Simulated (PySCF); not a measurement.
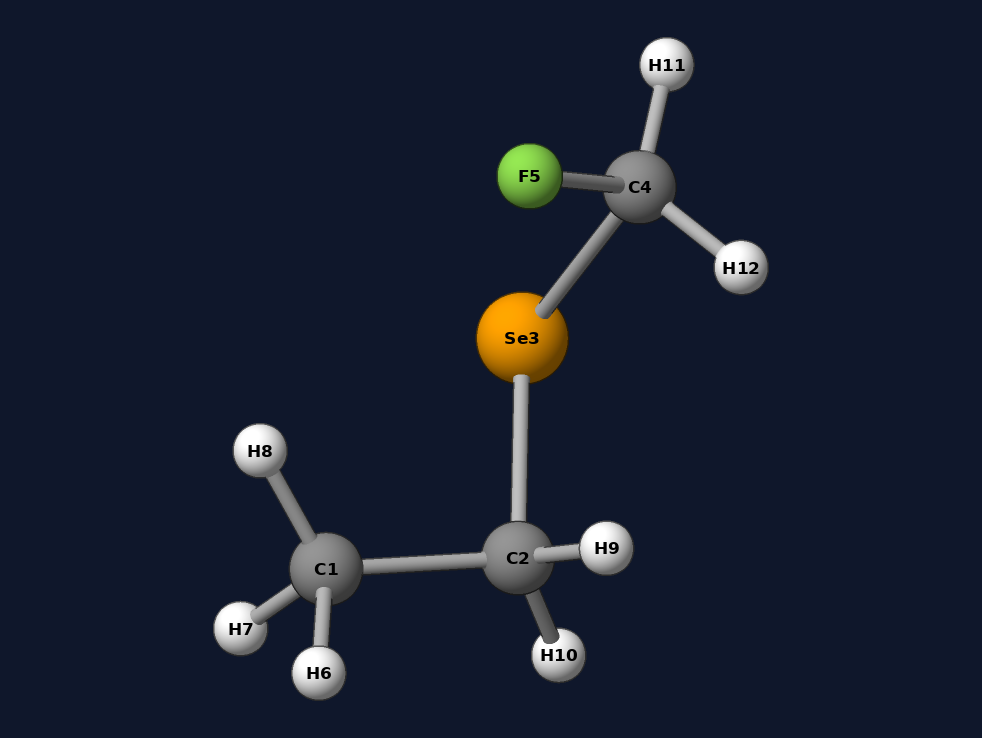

The questions are on isotropic NMR shieldings of the H atoms. Geometry: a frame of a GFN2-xTB molecular-dynamics simulation, not a minimum. Method: GIAO PBE0/pcSseg-1 NMR shielding, non-relativistic, gas phase (PySCF 2.14.0).

Which H atom is the most shielded (lowest chemical shift)?

H7 (30.81 ppm).

Which H atom is the least shielded (highest chemical shift)?

H12 (26.18 ppm).

How wide is the range of H shifts?

4.63 ppm.

List the isotropic NMR shieldings of the H atoms.

```csv
atom,σ (ppm)
H6,28.44
H7,30.81
H8,29.87
H9,29.43
H10,28.49
H11,26.75
H12,26.18
```

Timing: the PBE0/pcSseg-1 NMR shielding run behind this (12 atoms in its input) took 35 s of wall time on one thread (processor not recorded).
